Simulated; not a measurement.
# States layer by layer in InCl₃ monolayer

The density of states of InCl₃ monolayer, projected onto the atoms of each layer (PBE-D3(BJ), 12 × 12 k-points in the plane). Symbols along the top name the layers, the dashed line is the valence edge. The brightest or darkest 1 % of values share one colour.

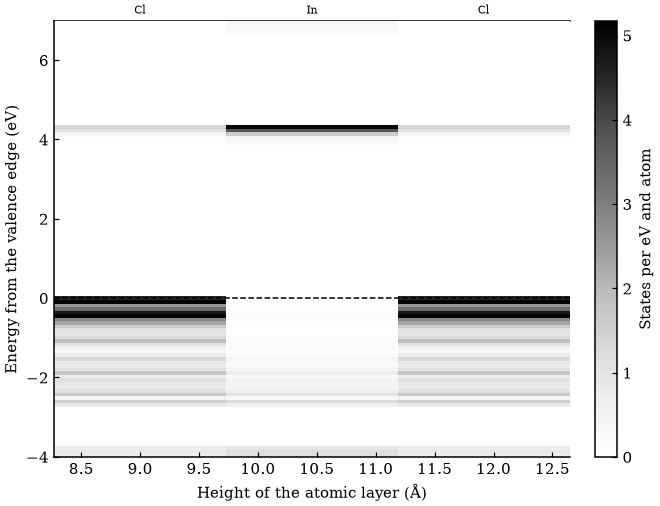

On this mesh of k-points the gap is 3.85 eV, and no layer has states in it. In the top 1 eV of the valence band the Cl layers at 9.0 and 11.9 Å have the most states per atom (3.00 per eV), in the lowest 1 eV of the conduction band the In layer at 10.5 Å (1.06). Spin–orbit coupling is left out. Whether such a sheet can be made isn't tested here.

Unless a measurement is named, the values are calculated.

Cost of the run (SCF, bands and DOS, PBE-D3(BJ), InCl3, 8 atoms, k-mesh 12×12×1, cutoff 420 eV): 1.9 min of wall time on 2 threads of Arm Neoverse N1, shared host.
